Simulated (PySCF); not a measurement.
```xyz
16

N     3.4957   -0.0380   -0.5468
C     2.4287   -0.1678   -0.1129
C     1.0851   -0.3240    0.4002
C     0.3828   -1.6321   -0.0270
C    -1.1095   -1.4805    0.2658
C    -1.6133   -0.1735   -0.3674
Si   -0.1710    1.0362   -0.1401
H     1.1358   -0.2813    1.5029
H     0.5370   -1.7861   -1.1086
H     0.8199   -2.5040    0.4843
H    -1.6719   -2.3563   -0.0947
H    -1.2576   -1.4435    1.3593
H    -2.5626    0.1724    0.0674
H    -1.7856   -0.3114   -1.4480
H     0.2497    1.7215   -1.3957
H    -0.3598    2.0459    0.9432
```

Geometry: PBE0-D3(BJ)/def2-SVP.

The calculation used PBE0/pcSseg-1, SCF density, gas phase, non-relativistic in PySCF.

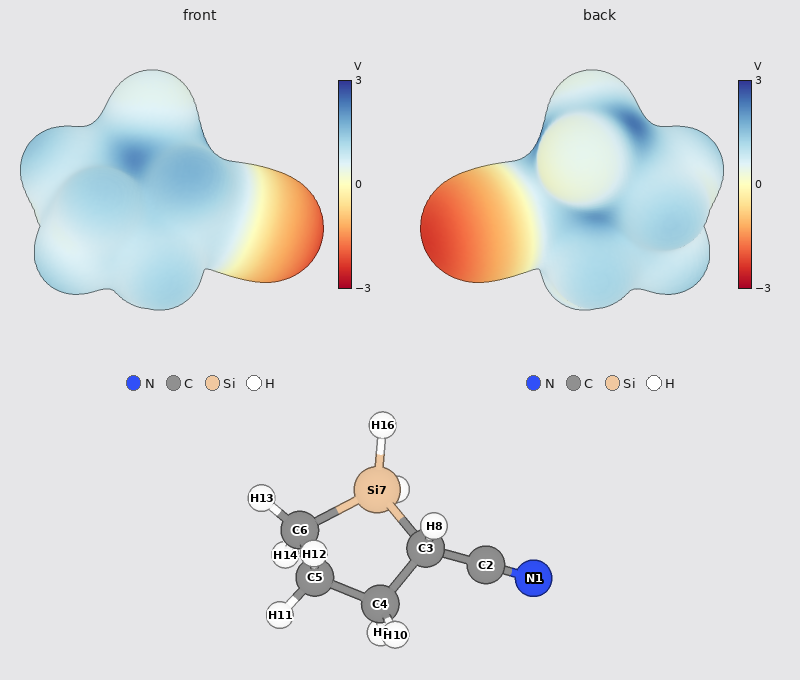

C₅H₉NSi. The electrostatic potential painted on the density surface at 0.004 e/bohr³, seen from the front and from behind; the colour scale runs from red (negative) to blue (positive). The bare structure is drawn below in the same view.

Q: Which sites attract a positive test charge, and which a negative one?

A: A positive charge is drawn to the negative regions and a negative charge to the positive ones. The most negative region (about −2.2 V) lies over N1, the most positive (about +2.1 V) over Si7. N1 is a likely acceptor of a hydrogen bond.

Q: What dipole moment does the calculation give?

A: Its dipole moment is 4.86 D.

Timing: the PBE0/pcSseg-1 NMR shielding run behind this (16 atoms in its input) took 55 s on one thread of Arm Neoverse N1, with a peak memory of 0.81 GiB. The host was shared with other jobs.
